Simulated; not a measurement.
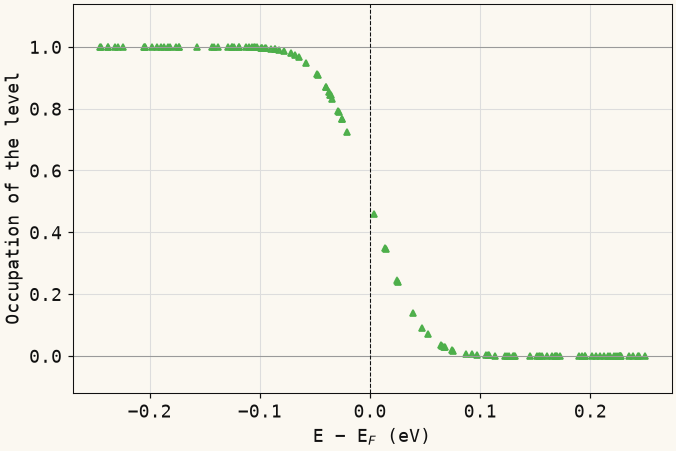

Occupations of the one-electron levels of the k mesh against their energy, from a run on PaH2, space group I4/mmm (No. 139), 3 atoms in the cell, with the program.

Q: Name the smearing function and its width.

A: Gaussian smearing with a width of 0.05 eV. The occupations stay between 0 and 1 and die off fast, as an error function; the slope at the Fermi level is 1/(√π × width).

The run behind this (3 atoms in its input) took 8 s (wall time) on 4 threads of Arm Neoverse N1, with a peak memory of 0.51 GiB. The host was shared, so the time is rough. The program was a development build.
